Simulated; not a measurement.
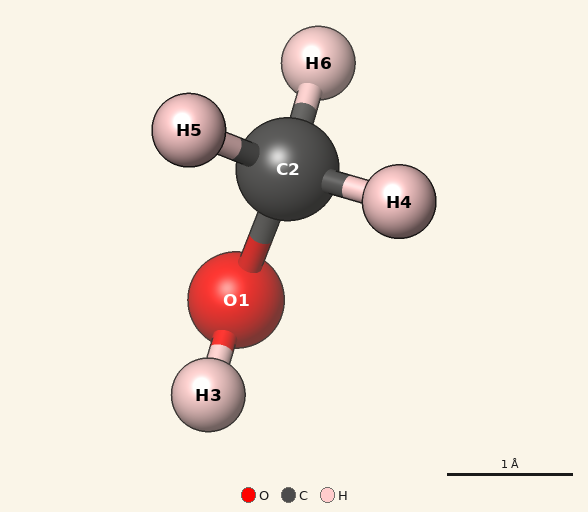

Orthographic view. Atoms fade into the background with distance from the viewer. The geometry was computed by an optimisation with PBE0-D4/def2-TZVP.

Give the geometry as a Z-matrix, atoms in numerical order, with these reference atoms: 2 to 1; 3 to 1, 2; 4 to 2, 1, 3; 5 to 2, 4, 1; 6 to 2, 5, 4.

```
O  
C    1   1.409
H    1   0.959   2   108.5
H    2   1.097   1   112.4   3    61.5
H    2   1.097   4   108.6   1   125.0
H    2   1.090   5   108.1   4  -117.0
```

Cost: the PBE0-D4/def2-TZVP relaxation behind this (6 atoms in its input) took 6.5 s (wall time) on 2 threads of Intel Xeon Platinum 8175M. The host was shared with other jobs. The program was a development build.
